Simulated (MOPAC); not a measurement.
# MgSiNH5O (SMILES [NH2][Mg][O][SiH3]) at PM3

What is the vertical ionisation energy of MgSiNH5O at PM3? 

The results are computed with MOPAC 23.2.5.

1 further run of the same task is left out (set aside as unsound or not needed).

### Step 1. Starting point

MgSiNH5O has 9 atoms, charge 0, and is taken as a singlet. As SMILES, `[NH2][Mg][O][SiH3]`. Geometry: optimised at PM3.

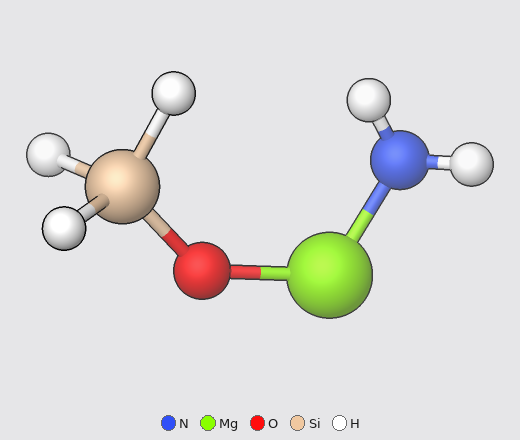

Viewed from a chosen angle; nitrogen blue, magnesium green, oxygen red, silicon light orange, hydrogen white.

### Step 2. Vibrational wavenumbers at PM3

h5mgnosi.mop reads:

```
FORCE THERMO(200,600,200) PM3 AUX(PRECISION=6) THREADS=1
job H5MgNOSi

N     -0.519962 +1     2.084813 +1    -0.564879 +1
Mg     0.038007 +1     0.595545 +1    -1.436202 +1
O      0.288623 +1    -0.881127 +1    -0.471276 +1
Si     0.206136 +1    -1.332566 +1     1.131623 +1
H     -0.569351 +1     2.073217 +1     0.426357 +1
H     -0.185458 +1     2.962972 +1    -0.891353 +1
H     -1.009116 +1    -2.181001 +1     1.405464 +1
H      1.413839 +1    -2.143548 +1     1.522944 +1
H      0.143513 +1    -0.148500 +1     2.070329 +1
```

Started as:

```
$ mopac h5mgnosi.mop
```

h5mgnosi.out, shortened:

```text
MOPAC v23.2.5
PM3 CALCULATION RESULTS
[...]
           Empirical Formula: H5 N O Mg Si  =     9 atoms
      MOLECULAR POINT GROUP   :   C1
[...]
 DIPOLE           X         Y         Z       TOTAL
 POINT-CHG.    -0.221    -1.326    -0.085     1.347
 HYBRID         0.219    -0.701    -0.805     1.089
 SUM           -0.002    -2.026    -0.890     2.213
          GRADIENT NORM =   0.00550
[...]
          ZERO POINT ENERGY      34.480 KCAL/MOL
[...]
 FREQUENCY            24.14         Si4 -- H 8         +32.4% (999.0%)      0.0%
[...]
 FREQUENCY            62.58         N 1 -- Mg2         +21.1% (999.0%)      0.3%
[...]
 FREQUENCY          1948.80         Si4 -- H 9         +61.9% ( 79.5%)     99.7%
[...]
 FREQUENCY          1971.28         Si4 -- H 9         +37.6% ( 60.4%)     97.6%
[...]
 FREQUENCY          3502.00         N 1 -- H 6         +32.0% ( 79.2%)     98.4%
[...]
 FREQUENCY          3627.04         N 1 -- H 5         +31.4% ( 75.8%)     98.5%
[...]
   TEMP. (K)   PARTITION FUNCTION   H.O.F.    ENTHALPY  HEAT CAPACITY ENTROPY
                                   KCAL/MOL   CAL/MOLE    CAL/K/MOL  CAL/K/MOL
 298.00  VIB.     0.2343D+03                  2658.6403    15.6868    19.7652
         ROT.     0.1256D+06                   888.2803     2.9808    26.3128
         INT.     0.2944D+08                  3546.9206    18.6676    46.0780
         TRA.     0.7904D+27                  1480.4672     4.9680    39.3156
         TOT.                      -83.730    5027.3878    23.6356    85.3936
 200.00  VIB.     0.4970D+02                  1335.6592    11.2814    14.4403
         ROT.     0.6908D+05                   596.1613     2.9808    25.1242
[...]
           FORCE CONSTANT IN CARTESIAN COORDINATES (Millidynes/A)
    ATOM   CHEMICAL       X               Y               Z
   NUMBER   SYMBOL  FORCE CONSTANT  FORCE CONSTANT  FORCE CONSTANT
      1       N       11.222063        8.528072        2.197454
      2      Mg       10.331694        7.630747        0.159385
      3       O        2.623628       12.165525        0.347749
      4      Si        3.625246        6.431961        3.408713
      5       H        2.441750        5.578716        0.342715
      6       H        2.258874        4.230252        1.690346
      7       H        0.286651        0.715806        1.770603
      8       H        0.867320        0.809892        1.096427
      9       H        2.019262        0.372311        0.388119
[...]
 * JOB ENDED NORMALLY *
[...]
```

Wall time 0.12 s (1 thread of Arm Neoverse N1, shared host).

### Step 3. The doublet cation: the energy at PM3

mol.mop reads:

```
PM3 DOUBLET 1SCF DISP CHARGE=1 AUX(PRECISION=6) THREADS=1


N     -0.519962 +1     2.084813 +1    -0.564879 +1
Mg     0.038007 +1     0.595545 +1    -1.436202 +1
O      0.288623 +1    -0.881127 +1    -0.471276 +1
Si     0.206136 +1    -1.332566 +1     1.131623 +1
H     -0.569351 +1     2.073217 +1     0.426357 +1
H     -0.185458 +1     2.962972 +1    -0.891353 +1
H     -1.009116 +1    -2.181001 +1     1.405464 +1
H      1.413839 +1    -2.143548 +1     1.522944 +1
H      0.143513 +1    -0.148500 +1     2.070329 +1
```

Started as:

```
$ mopac mol.mop
```

mol.out, shortened:

```text
MOPAC v23.2.5
PM3 CALCULATION RESULTS
[...]
           Empirical Formula: H5 N O Mg Si  =     9 atoms
      MOLECULAR POINT GROUP   :   C1
[...]
     SCF FIELD WAS ACHIEVED
[...]
                              SUM =         94.47509 KCAL/MOL = FINAL HEAT OF FORMATION
          TOTAL ENERGY            =       -623.56468 EV
          ELECTRONIC ENERGY       =      -1610.96473 EV
          CORE-CORE REPULSION     =        987.40005 EV
          COSMO AREA              =        127.98 SQUARE ANGSTROMS
          COSMO VOLUME            =        116.94 CUBIC ANGSTROMS
          IONIZATION POTENTIAL    =         13.422204 EV
          ALPHA SOMO LUMO (EV)    =        -13.572 -6.337
          BETA  SOMO LUMO (EV)    =        -13.422 -7.188
          NO. OF ALPHA ELECTRONS  =         11
          NO. OF BETA  ELECTRONS  =         10
          MOLECULAR WEIGHT        =         87.4361         POINT GROUP:  C1
[...]
              NET ATOMIC CHARGES AND DIPOLE CONTRIBUTIONS
  ATOM NO.   TYPE          CHARGE      No. of ELECS.   s-Pop       p-Pop
    1          N           0.291566        4.7084     1.39454     3.31389
    2         Mg           0.700507        1.2995     0.17406     1.12543
    3          O          -0.542387        6.5424     1.76995     4.77244
    4         Si           0.775558        3.2244     0.88529     2.33915
    5          H           0.073121        0.9269     0.92688
    6          H           0.060674        0.9393     0.93933
    7          H          -0.106988        1.1070     1.10699
    8          H          -0.096981        1.0970     1.09698
    9          H          -0.155069        1.1551     1.15507
 DIPOLE           X         Y         Z       TOTAL
 POINT-CHG.    -1.296     6.476    -2.494     7.060
 HYBRID         0.286     0.968    -0.616     1.182
 SUM           -1.010     7.444    -3.110     8.131
[...]
                    (S**2)  =    0.761029
[...]
 * JOB ENDED NORMALLY *
[...]
```

Wall time 0.04 s (1 thread of Arm Neoverse N1, shared host).

### Step 4. What came out

At PM3:

| quantity | value |
| --- | --- |
| run 2, PM3: heat of formation | -83.7 kcal/mol |
| run 2, PM3: lowest harmonic wavenumber | 24 cm⁻¹ |
| run 2, PM3: highest harmonic wavenumber | 3627 cm⁻¹ |
| run 2, PM3: zero-point energy | 144.3 kJ/mol |
| doublet cation: total energy | -22.91558 Eh |
| doublet cation: HOMO energy (over α and β) | -13.42 eV |
| doublet cation: LUMO energy (over α and β) | -7.19 eV |
| doublet cation: heat of formation | 94.5 kcal/mol |
| doublet cation: ⟨S²⟩ | 0.761 |
| vertical ionisation energy (to the doublet cation) | 7.728 eV |

**Reading.** Removing an electron at fixed nuclei costs 7.73 eV (178 kcal/mol). All 21 modes (run 2, PM3) are real, though the softest (24 cm⁻¹) is within numerical noise.
